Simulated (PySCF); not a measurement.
# C₅H₁₃NSi: what the fields show

Input

```
{"job": {"kind": "nmr", "xc": "PBE0", "basis": "pcSseg-1"}, "charge": 0, "multiplicity": 1}
C     -0.508629     2.432600    -0.762796
C     -0.007135     1.541425     0.077254
Si     0.205589    -0.296374    -0.294380
C     -1.210206    -1.319606     0.457202
C     -2.570404    -0.861094    -0.048979
N      1.635438    -0.779813     0.536580
C      2.917706    -0.163986     0.293082
H     -0.632384     3.474845    -0.506764
H     -0.821800     2.158008    -1.757641
H      0.289241     1.880481     1.063999
H      0.217727    -0.486218    -1.761159
H     -1.080558    -2.375802     0.217825
H     -1.190744    -1.242748     1.544685
H     -3.375443    -1.445760     0.394495
H     -2.734434     0.185498     0.197151
H     -2.632008    -0.964627    -1.129846
H      1.735073    -1.754719     0.777150
H      2.763118     0.896618     0.109163
H      3.431913    -0.588561    -0.576264
H      3.562792    -0.279488     1.166206
```

Command:

```sh
OMP_NUM_THREADS=1 python probes_run.py task.json out
```

Geometry: GFN2-xTB.

Theory: PBE0/pcSseg-1, SCF density, gas phase, non-relativistic in PySCF 2.14.0.

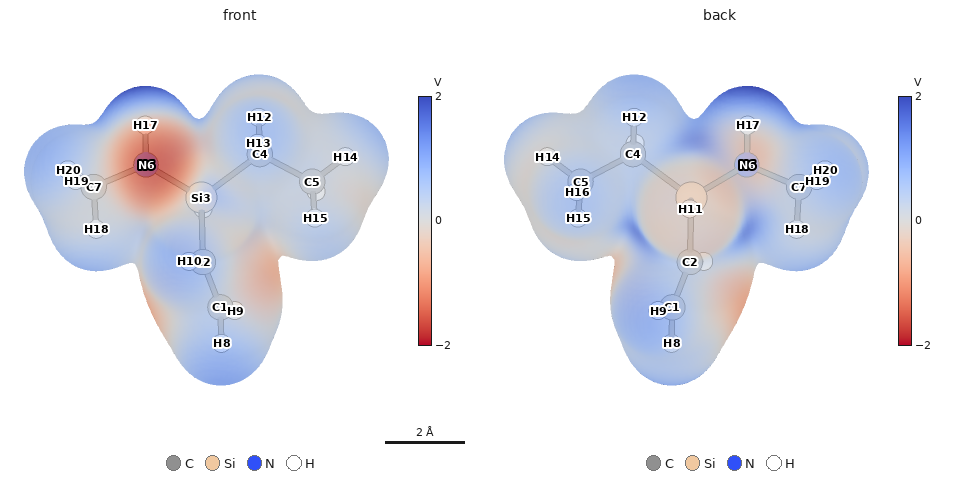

Figure 1. The molecular electrostatic potential painted on the density surface at 0.004 e/bohr³, seen from the front and from behind; the colour scale runs from red (negative) to blue (positive).

Question: Where is the surface potential most negative and most positive?

Answer: The most negative region (about −1.5 V) lies over N6, the most positive (about +1.9 V) over H17. N6 is a likely acceptor of a hydrogen bond.

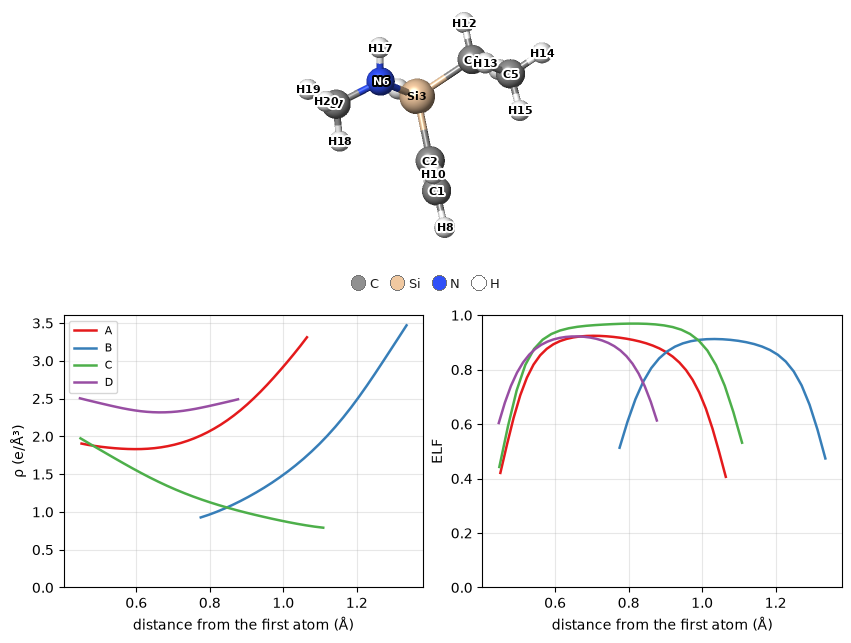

Figure 2. Electron density and electron localisation function along straight lines between neighbouring atoms. The curves leave out the atomic cores. The structure is drawn too.

Question: Which curve belongs to which contact (C–C, C–N, C–Si and Si–N)? The first atom named is at distance zero.

Answer: Curve A: C–N (1.44 Å): the density is about 1.9 e/Å³ at the midpoint; the ELF peaks at about 0.90 between the atoms, as expected for localised, covalent bonding. Curve B: Si–N (1.72 Å): ρ at the midpoint is about 1.1 e/Å³; the ELF peaks at about 0.90 between the atoms; a shared but strongly polarised pair. Curve C: C–Si (1.89 Å): ρ at the midpoint is about 0.94 e/Å³; the ELF peaks at about 0.95 between the atoms (a shared electron pair). Curve D: C–C (1.32 Å): the density is about 2.3 e/Å³ at the midpoint; the ELF peaks at about 0.90 between the atoms: a short, multiple covalent bond.

The PBE0/pcSseg-1 NMR shielding run behind this (20 atoms in its input) needed 36 s (wall time) on one thread of Arm Neoverse V2, with a peak memory of 0.86 GiB. The host was shared with other jobs, which can slow a run.
